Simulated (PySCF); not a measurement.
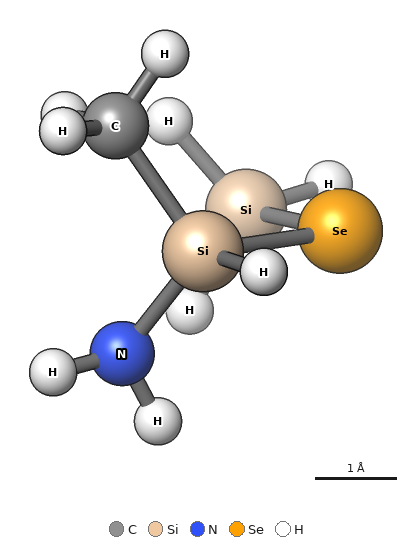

The structure (ball-and-stick view, seen at an oblique angle).

**NMR shielding calculation, with input and output: CH9NSeSi2**

System: CH9NSeSi2.
Method: GIAO PBE0/pcSseg-1 NMR shielding, non-relativistic, gas phase (PySCF 2.14.0).

The geometry comes from this level: GFN2-xTB. Figures and captions count atoms from 1; the log counts them from 0 in places.

What the program printed:
```
coarse grid: 52704 points
cycle   1  E = -3077.8993968684  dE = -8.323e-01  |g| = 7.964e-01  |ddm| = 3.440e+00
cycle   2  E = -3077.8828272354  dE =  1.657e-02  |g| = 6.549e-01  |ddm| = 9.274e-01
cycle   3  E = -3077.9570462203  dE = -7.422e-02  |g| = 1.854e-01  |ddm| = 6.445e-01
cycle   4  E = -3077.9641127101  dE = -7.066e-03  |g| = 3.468e-02  |ddm| = 1.754e-01
cycle   5  E = -3077.9643634807  dE = -2.508e-04  |g| = 1.137e-02  |ddm| = 4.132e-02
cycle   6  E = -3077.9643913488  dE = -2.787e-05  |g| = 1.089e-03  |ddm| = 9.803e-03
cycle   7  E = -3077.9643915349  dE = -1.862e-07  |g| = 4.000e-04  |ddm| = 1.597e-03
final grid: 107480 points
cycle   8  E = -3077.9643636620  dE = -4.796e-08  |g| = 4.285e-04  |ddm| = 2.007e-03
cycle   9  E = -3077.9643636460  dE =  1.595e-08  |g| = 4.990e-04  |ddm| = 1.051e-03
cycle  10  E = -3077.9643637163  dE = -7.027e-08  |g| = 4.085e-05  |ddm| = 5.743e-04
cycle  11  E = -3077.9643637166  dE = -3.338e-10  |g| = 4.515e-06  |ddm| = 4.856e-05
```

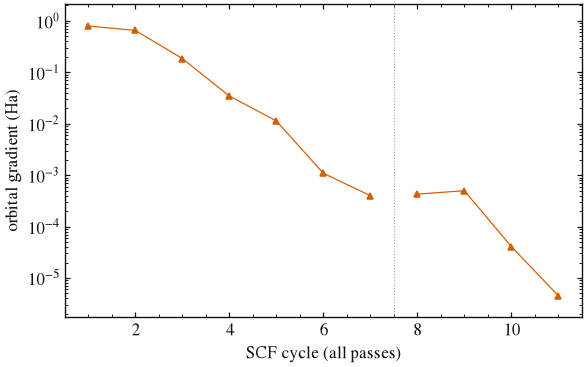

Convergence of the self-consistent field: orbital gradient against the SCF cycle. The dotted line marks the change from a coarse to the final integration grid. The first 7 cycles use a coarse grid, the final grid takes over at cycle 8, and the field converges after 11 cycles in all.

```
converged SCF energy = -3077.9643637166

GIAO shielding tensors (ppm)
atom      isotropic    diamagn.    paramagn.     s11        s22        s33       span
  0 C      185.120     255.110     -69.990    171.530    188.101    195.731     24.201
  1 Si     348.044     879.496    -531.451    290.240    354.647    399.247    109.007
  2 N      240.343     317.914     -77.571    201.707    256.035    263.288     61.580
  3 Se    2321.478    3005.672    -684.194   2099.537   2264.660   2600.239    500.702
  4 Si     416.682     880.045    -463.363    384.546    410.549    454.953     70.407
  5 H       31.283      29.600       1.683     26.680     28.161     39.008     12.328
  6 H       31.401      31.113       0.289     26.332     29.798     38.073     11.741
  7 H       30.948      32.678      -1.731     26.447     29.918     36.478     10.030
  8 H       25.903      28.845      -2.942     21.993     23.581     32.134     10.142
  9 H       31.258      30.781       0.477     23.478     26.898     43.399     19.921
 10 H       31.040      31.652      -0.612     23.275     28.785     41.059     17.785
 11 H       27.203      28.814      -1.611     22.886     24.626     34.096     11.210
 12 H       26.911      30.002      -3.091     22.141     25.620     32.972     10.831
 13 H       26.835      29.474      -2.638     22.103     25.172     33.232     11.129
```

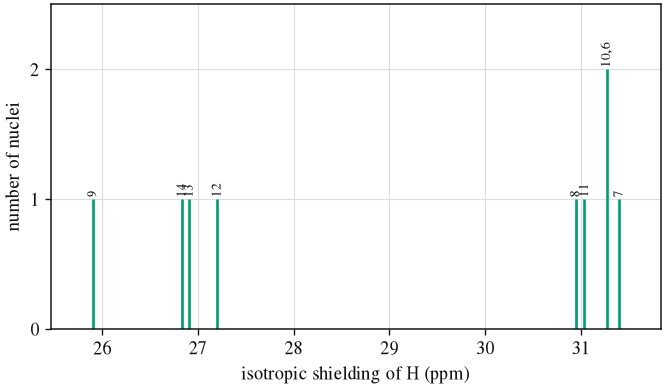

Isotropic shieldings of the hydrogen nuclei in this fixed geometry, labelled by atom number; shielding grows to the right, so chemical shift grows to the left. The least shielded is H9 (25.9 ppm), the most shielded H7 (31.4 ppm).

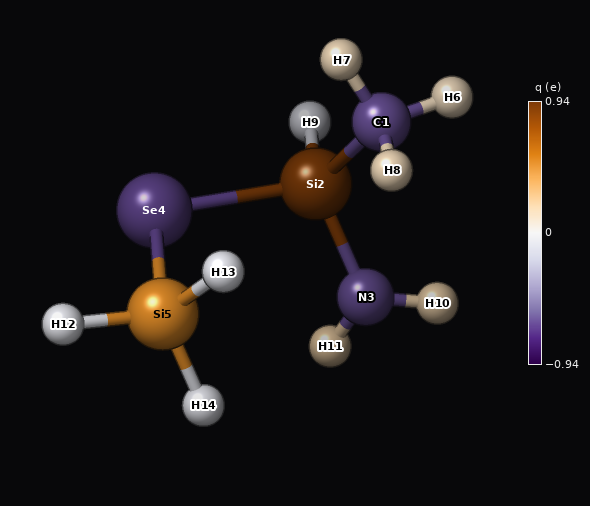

Mulliken charges, as the colour of each atom (ball-and-stick view, seen at a tilt; atoms are numbered from 1 in the order of the input; Mulliken charges depend strongly on the basis). By element: C −0.63, Si +0.51 to +0.90, N −0.63, Se −0.66 and H −0.09 to +0.20 e.

This output came from the following input.

Input file:
```
{"job": {"kind": "nmr", "xc": "PBE0", "basis": "pcSseg-1"}, "charge": 0, "multiplicity": 1}
C     -1.598329    -1.110168     0.523627
Si    -1.005714     0.515444    -0.249428
N     -0.555045     1.562528     1.040852
Se     0.914320     0.239369    -1.512747
Si     2.427172    -0.416018     0.050361
H     -2.596745    -0.997841     0.932180
H     -1.631640    -1.901039    -0.218401
H     -0.941267    -1.429101     1.326640
H     -1.956414     1.020126    -1.245367
H     -1.222926     1.762621     1.767384
H     -0.016970     2.387361     0.825552
H      3.615434    -0.748436    -0.721265
H      1.901829    -1.574706     0.765439
H      2.665616     0.689387     0.973030
```

The first line tells a small driver script what to run in PySCF; the rest is the geometry in Å.

Launched with:
```bash
OMP_NUM_THREADS=1 python <driver script> task.json out
```

Summary:

| quantity | value |
| --- | --- |
| outcome | converged |
| total energy | −3077.964364 hartree |
| HOMO | −6.69 eV |
| LUMO | 0.21 eV |
| dipole moment | 2.54 D |
| isotropic shielding, C | 185.1 ppm |
| isotropic shielding, Si | 348.0 to 416.7 ppm |
| isotropic shielding, N | 240.3 ppm |
| isotropic shielding, Se | 2321.5 ppm |
| isotropic shielding, H | 25.9 to 31.4 ppm |
| hardware | 1 CPU thread, shared host |
| wall time | 28 s |
| peak memory | 0.78 GiB |

Remarks:

Spin–orbit coupling is left out, which matters for the heavy atoms.

Hardware: one thread of Intel Xeon at 2.6 GHz. The machine was shared with other jobs.
